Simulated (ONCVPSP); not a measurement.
# An ONCV potential for cobalt, from input to tests

Aim: build the potential from the settings below, then test how well it stands in for the atom: other configurations, scattering, ghost states and the plane-wave cutoff that it needs.

Method: ONCVPSP 4.0.1, PBEsol, scalar-relativistic.

### Step 1. The atom and the settings

Typed settings, in words:

```
element                 : cobalt (Co, Z = 27)
type                    : optimised norm-conserving Vanderbilt (ONCV)
frozen core             : [Ne]
valence charge          : 17
reference configuration : 3s2 3p6 3d7 4s2
partial waves           : 3s+4s: rc 1.25 bohr, ncon 4, nbas 8, qcut 9.9 1/bohr, 2 projectors; 3p: rc 1.15 bohr, ncon 4, nbas 8, qcut 10.8 1/bohr, 2 projectors, debl 0.6 Ha; 3d: rc 1.10 bohr, ncon 4, nbas 8, qcut 15.2 1/bohr, 2 projectors, debl 0.7 Ha; f scattering state at 0.31 Ha: rc 1.15 bohr, ncon 5, nbas 9, qcut 9.1 1/bohr, 2 projectors, debl 3.7 Ha
local potential         : polynomial inside 0.80 bohr (lpopt 3, dvloc0 0 Ha)
core correction         : not asked for
```

### Step 2. The generation run

File Co.dat:

```
# ATOM AND REFERENCE CONFIGURATION
# atsym  z   nc   nv     iexc    psfile
  Co 27.00    3    4  -116133      upf
#
#   n    l    f
    1    0    2.00
    2    0    2.00
    2    1    6.00
    3    0    2.00
    3    1    6.00
    3    2    7.00
    4    0    2.00
#
# PSEUDOPOTENTIAL AND OPTIMIZATION
# lmax
    3
#
#   l,   rc,      ep,       ncon, nbas, qcut
    0    1.25    0.00    4    8    9.90
    1    1.15    0.00    4    8   10.80
    2    1.10    0.00    4    8   15.20
    3    1.15    0.31    5    9    9.10
#
# LOCAL POTENTIAL
# lloc, lpopt,  rc(5),   dvloc0
    4    3    0.80    0.00
#
# VANDERBILT-KLEINMAN-BYLANDER PROJECTORs
# l, nproj, debl
    0    2    4.00
    1    2    0.60
    2    2    0.70
    3    2    3.70
#
# MODEL CORE CHARGE
# icmod, fcfact, rcfact
    0    0.00    0.00
#
# LOG DERIVATIVE ANALYSIS
# epsh1, epsh2, depsh
   -5.00    5.00    0.04
#
# OUTPUT GRID
# rlmax, drl
    6.00    0.01
#
# TEST CONFIGURATIONS
# ncnf
    4
# nvcnf
#   n    l    f
    4
    3    0    2.00
    3    1    6.00
    3    2    7.00
    4    0    1.00
#
    4
    3    0    2.00
    3    1    6.00
    3    2    7.00
    4    0    0.00
#
    4
    3    0    2.00
    3    1    6.00
    3    2    6.00
    4    0    0.00
#
    5
    3    0    2.00
    3    1    6.00
    3    2    7.00
    4    0    0.00
    4    1    2.00
#
```

Run with:

```console
$ oncvpsp.x < Co.dat > Co.out
```

What the program wrote to Co.out (without the consistency checks and plot data):

```text
ONCVPSP  (Optimized Norm-Conservinng Vanderbilt PSeudopotential)
scalar-relativistic version 4.0.1

#   n    l    f        energy (Ha)
    1    0    2.00    -2.7876397E+02
    2    0    2.00    -3.3003638E+01
    2    1    6.00    -2.8276911E+01
    3    0    2.00    -3.7534896E+00
    3    1    6.00    -2.4074667E+00
    3    2    7.00    -3.0244096E-01
    4    0    2.00    -2.0173199E-01

Reference configufation results
  iterations    31
  all-electron total energy (Ha)   -1.39190198D+03

Begin loop to  construct optimized pseudo wave functions
and semi-local pseudopoentials for all angular momenta

Calculating optimized projector #   1

 for l=   0

    Fraction of norm inside rc  0.933338
    Optimizing pswf for qcut=   9.91 a_B^-1,  ecut=  49.12 Ha
    Residual kinetic energy error=  2.81D-06 Ha

    Energy error per electron        Cutoff
         Ha          eV             Ha
         0.01000     0.27211       24.93
         0.00100     0.02721       34.14
         0.00010     0.00272       40.83
         0.00001     0.00027       46.12

Calculating optimized projector #   2

 for l=   0

    Fraction of norm inside rc  0.035899
    Optimizing pswf for qcut=   9.91 a_B^-1,  ecut=  49.12 Ha
    Residual kinetic energy error=  1.88D-06 Ha

    Energy error per electron        Cutoff
         Ha          eV             Ha
         0.01000     0.27211        8.64
         0.00100     0.02721       28.75
         0.00010     0.00272       37.88
         0.00001     0.00027       44.60

WARNING wellstate: negative energy specified for n= 4 l=  1
WARNING scattering state with energy  0.25000000
WARNING will be used for the first projector

   Wellstate for l =  1  n =  4
     eigenvalue =   0.2500
     asymptotic potential =   0.7500
     half-point radius =  3.1932

Calculating optimized projector #   1

 for l=   1

    Fraction of norm inside rc  0.850289
    Optimizing pswf for qcut=  10.81 a_B^-1,  ecut=  58.47 Ha
    Residual kinetic energy error=  2.82D-07 Ha

    Energy error per electron        Cutoff
         Ha          eV             Ha
         0.01000     0.27211       29.73
         0.00100     0.02721       38.10
         0.00010     0.00272       45.40
         0.00001     0.00027       50.87

Calculating optimized projector #   2

 for l=   1

    Fraction of norm inside rc  0.047490
    Optimizing pswf for qcut=  10.81 a_B^-1,  ecut=  58.47 Ha
    Residual kinetic energy error=  1.74D-07 Ha

    Energy error per electron        Cutoff
         Ha          eV             Ha
         0.01000     0.27211       22.26
         0.00100     0.02721       31.54
         0.00010     0.00272       39.42
         0.00001     0.00027       45.99

   Wellstate for l =  2  n =  4
     eigenvalue =   0.3976
     asymptotic potential =   0.8976
     half-point radius =  5.3643

Calculating optimized projector #   1

 for l=   2

    Fraction of norm inside rc  0.628191
    Optimizing pswf for qcut=  15.19 a_B^-1,  ecut= 115.31 Ha
    Residual kinetic energy error=  5.52D-07 Ha

    Energy error per electron        Cutoff
         Ha          eV             Ha
         0.01000     0.27211       69.03
         0.00100     0.02721       83.51
         0.00010     0.00272       94.83
         0.00001     0.00027      103.94

Calculating optimized projector #   2

 for l=   2

    Fraction of norm inside rc  0.058767
    Optimizing pswf for qcut=  15.19 a_B^-1,  ecut= 115.31 Ha
    Residual kinetic energy error=  6.86D-08 Ha

    Energy error per electron        Cutoff
         Ha          eV             Ha
         0.01000     0.27211       54.41
         0.00100     0.02721       72.30
         0.00010     0.00272       86.89
         0.00001     0.00027       98.08

   Wellstate for l =  3  n =  4
     eigenvalue =   0.3100
     asymptotic potential =   0.8100
     half-point radius = 10.0540

   Wellstate for l =  3  n =  5
     eigenvalue =   4.0100
     asymptotic potential =   4.5100
     half-point radius =  2.6100

Calculating optimized projector #   1

 for l=   3

    Fraction of norm inside rc  0.000056
    Optimizing pswf for qcut=   9.10 a_B^-1,  ecut=  41.43 Ha
    Residual kinetic energy error=  1.85D-07 Ha

    Energy error per electron        Cutoff
         Ha          eV             Ha
         0.01000     0.27211        0.82
         0.00100     0.02721        1.76
         0.00010     0.00272        5.62
         0.00001     0.00027       16.35

Calculating optimized projector #   2

 for l=   3

    Fraction of norm inside rc  0.103590
    Optimizing pswf for qcut=   9.10 a_B^-1,  ecut=  41.43 Ha
    Residual kinetic energy error=  1.72D-03 Ha

    Energy error per electron        Cutoff
         Ha          eV             Ha
         0.01000     0.27211       30.30
         0.00100     0.02721       44.52
         0.00010     0.00272       80.14
         0.00001     0.00027      151.13

Construct Vanderbilt / Kleinmman-Bylander projectors

B matrix Hermiticity error, ll=   0
   1   2    3.5768E-04

  Orthonormal projector coefficients  1.4071E+01  2.7956E+00

B matrix Hermiticity error, ll=   1
   1   2    3.0891E-04

  Orthonormal projector coefficients  4.6325E+00  1.0102E+00

B matrix Hermiticity error, ll=   2
   1   2    5.8380E-05

  Orthonormal projector coefficients -1.2690E+01 -2.7645E+00

B matrix Hermiticity error, ll=   3
   1   2    2.3995E-06

  Orthonormal projector coefficients -1.6796E+01 -2.1039E+00

Pseudoatom total energy -145.157713

Diagnostic tests using Vanderbilt-Kleinman-Bylander pseudopotentials
  1 or more projectors used as specified by nproj input data

   l    rcore       rmatch      e in        delta e   norm test  slope test

   0   1.2509859   1.2889685  -3.7534896   0.0000043   1.0001978   1.0001879
   0   1.2509859   1.2889685  -0.2017320   0.0000061   1.0000514   1.0000422

   1   1.1504842   1.1854154  -2.4074667  -0.0000045   1.0001689   1.0001915
   1   1.1504842   1.1854154   0.2500000   0.0000420   1.0003739   1.0003739

   2   1.1033030   1.1368017  -0.3024410  -0.0000040   1.0001221   1.0001260
   2   1.1033030   1.1368017   0.3975590  -0.0000072   1.0002430   1.0002430

   3   1.1504842   1.1854154   0.3100000   0.0000705   1.0000787   1.0000787
   3   1.1504842   1.1854154   4.0100000   0.0001424   1.0002223   1.0002223

 Testing for bound ghosts
   n   l    E NL Schr. Eq   E Basis Diag.   E Cutoff

   1   0       -3.753485       -3.753482    168.64
   2   0       -0.201726       -0.026189    168.64

   2   1       -2.407471       -2.407359    229.14

   3   2       -0.302445       -0.287905    282.77

 Testing for highly-localized positive-energy ghosts
       l    <radius>/rc     E Basis Diag.   E Cutoff

Test configuration 0

   n   l     f        eae           eps        diff
   1   0  2.0000 -278.76397181
   2   0  2.0000  -33.00363803
   2   1  6.0000  -28.27691133
   3   0  2.0000   -3.75348965   -3.75348532    4.33D-06
   3   1  6.0000   -2.40746673   -2.40747120   -4.48D-06
   3   2  7.0000   -0.30244096   -0.30244496   -4.00D-06
   4   0  2.0000   -0.20173199   -0.20172590    6.09D-06

    Total energies and differences
      AE_ref= -1.39190198D+03  AE_tst= -1.39190198D+03  dif=  0.00D+00
      PS_ref= -1.45157713D+02  PS_tst= -1.45157713D+02  dif=  1.99D-13
      PSP excitation error= -1.99D-13

Test configuration 1

   n   l     f        eae           eps        diff
   1   0  2.0000 -279.09026526
   2   0  2.0000  -33.32272460
   2   1  6.0000  -28.59660549
   3   0  2.0000   -4.07783580   -4.07753486    3.01D-04
   3   1  6.0000   -2.73232393   -2.73218043    1.44D-04
   3   2  7.0000   -0.62431928   -0.62444188   -1.23D-04
   4   0  1.0000   -0.46887389   -0.46881455    5.93D-05

    Total energies and differences
      AE_ref= -1.39190198D+03  AE_tst= -1.39156955D+03  dif=  3.32D-01
      PS_ref= -1.45157713D+02  PS_tst= -1.44825276D+02  dif=  3.32D-01
      PSP excitation error= -5.68D-06

Test configuration 2

   n   l     f        eae           eps        diff
   1   0  2.0000 -279.46978424
   2   0  2.0000  -33.69111342
   2   1  6.0000  -28.96592460
   3   0  2.0000   -4.45274465   -4.45205770    6.87D-04
   3   1  6.0000   -3.10755214   -3.10722208    3.30D-04
   3   2  7.0000   -0.99352301   -0.99384327   -3.20D-04

    Total energies and differences
      AE_ref= -1.39190198D+03  AE_tst= -1.39095592D+03  dif=  9.46D-01
      PS_ref= -1.45157713D+02  PS_tst= -1.44211705D+02  dif=  9.46D-01
      PSP excitation error=  5.19D-05

Test configuration 3

   n   l     f        eae           eps        diff
   1   0  2.0000 -280.20169538
   2   0  2.0000  -34.44499710
   2   1  6.0000  -29.71778738
   3   0  2.0000   -5.16071009   -5.16211841   -1.41D-03
   3   1  6.0000   -3.80682645   -3.80738507   -5.59D-04
   3   2  6.0000   -1.65852407   -1.65823447    2.90D-04

    Total energies and differences
      AE_ref= -1.39190198D+03  AE_tst= -1.38963893D+03  dif=  2.26D+00
      PS_ref= -1.45157713D+02  PS_tst= -1.42894517D+02  dif=  2.26D+00
      PSP excitation error= -1.40D-04

Test configuration 4

   n   l     f        eae           eps        diff
   1   0  2.0000 -278.89114150
   2   0  2.0000  -33.12344556
   2   1  6.0000  -28.39712118
   3   0  2.0000   -3.88061288   -3.88027065    3.42D-04
   3   1  6.0000   -2.53487922   -2.53481318    6.60D-05
   3   2  7.0000   -0.42526147   -0.42544874   -1.87D-04
   4   1  2.0000   -0.10275438   -0.10274318    1.12D-05

    Total energies and differences
      AE_ref= -1.39190198D+03  AE_tst= -1.39157064D+03  dif=  3.31D-01
      PS_ref= -1.45157713D+02  PS_tst= -1.44826390D+02  dif=  3.31D-01
      PSP excitation error=  1.94D-05
```

It took 5.3 s on 1 thread of Intel Xeon Platinum 8488C, shared host.

The projector energies used in the p channel were -2.407, 0.250 Ha; the program set a typed value aside.

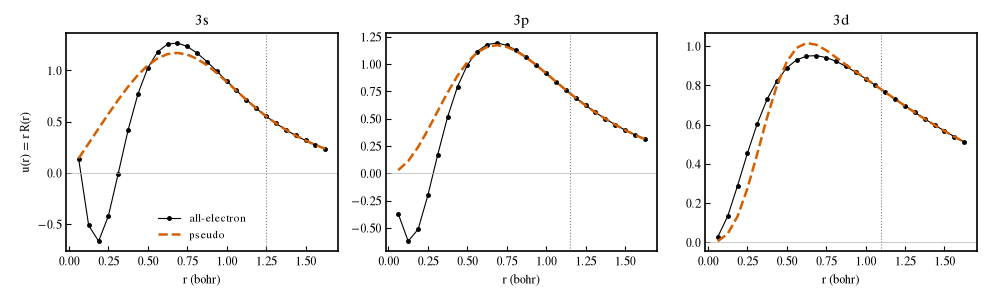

All-electron and pseudo partial waves (3s, 3p, 3d), with the matching radii dotted. The curves join 26 sampled radii, too few to resolve the innermost nodes.

### Step 3. Transferability, from the output's test configurations

Energies count from the reference configuration 3s2 3p6 3d7 4s2; the error is all-electron less pseudo.

| valence configuration | charge | ΔE all-electron (eV) | error AE − PS (meV) |
| --- | --- | --- | --- |
| 3s2 3p6 3d7 4s1 | +1 | 9.046 | -0.2 |
| 3s2 3p6 3d7 4s0 | +2 | 25.744 | +1.4 |
| 3s2 3p6 3d6 4s0 | +3 | 61.581 | -3.8 |
| 3s2 3p6 3d7 4s0 4p2 | 0 | 9.016 | +0.5 |

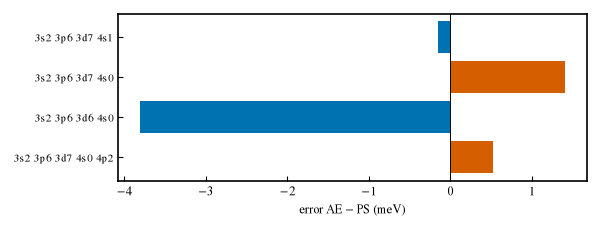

Error of the potential in each test configuration.

### Step 4. Does it scatter like the atom?

Taken from the files of the generation run. The phase is arctan(r·R′/R) of the radial function R, unwrapped, with energies in Ha. A pole is an energy at which the radial function vanishes at the test radius. The pseudo phase is shifted by a multiple of π to meet the all-electron one at the reference energy. Levels narrower than the energy grid can be missing from the poles. The last column is the largest difference on the grid between −0.5 and +0.5 Ha.

| channel | radius (bohr) | reference (Ha) | poles AE | poles PS | window around the reference with phases within 0.05 rad (Ha) | largest difference near zero (rad) |
| --- | --- | --- | --- | --- | --- | --- |
| s | 1.27 | -0.20 | -2.98 | -2.98 | the whole range | 0.000 |
| p | 1.16 | -2.41 | -0.98 | -0.98 | the whole range | 0.000 |
| d | 1.12 | -0.30 | 1.45 | 1.45 | the whole range | 0.000 |
| f | 1.16 | 0.31 | none | none | the whole range | 0.000 |

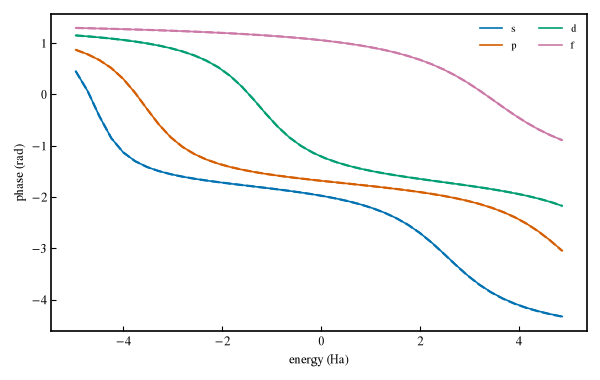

Phases by channel: all-electron solid, pseudo dashed.

### Step 5. Plane-wave cutoff and ghosts

Read off the output, the cutoffs (Ha) at which the residual kinetic energy of the hardest occupied pseudo-wave falls to 1 and 0.1 mHa per electron: 84 Ha and 95 Ha.

The program's own ghost test: no bound ghost flagged; no localised positive-energy state flagged.

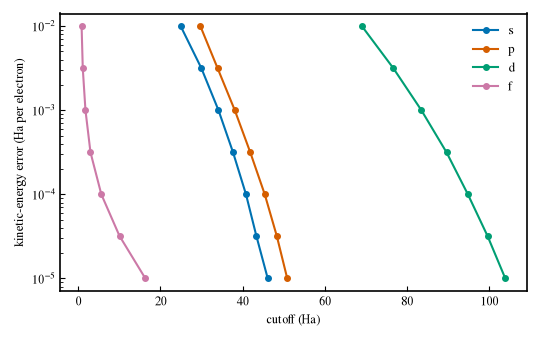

Convergence profile of the first projector's wave in each channel.

### Step 6. Summary of results

```
                                                quantity                          value
  cutoffs for 1 and 0.1 mHa per electron, occupied waves                84 Ha and 95 Ha
                                            bound ghosts                     none found
                                          GHOST(+) flags             none at low energy
                            largest test error (AE − PS)  -3.8 meV, for 3s2 3p6 3d6 4s0
largest phase difference near zero energy, channels read                      0.000 rad
                 projector energies reset by the program            p: -2.407, 0.250 Ha
```

By total energies transferability is very good: the largest error is 3.8 meV on 61.6 eV, for 3s2 3p6 3d6 4s0. By its cutoff, 84 Ha for the looser tolerance, it is very hard. At the looser tolerance the 3d wave is the slowest; 3p needs 38 Ha. No bound ghost shows below the valence levels. Near zero energy the phases of the channels with partial waves agree within 0.001 rad.
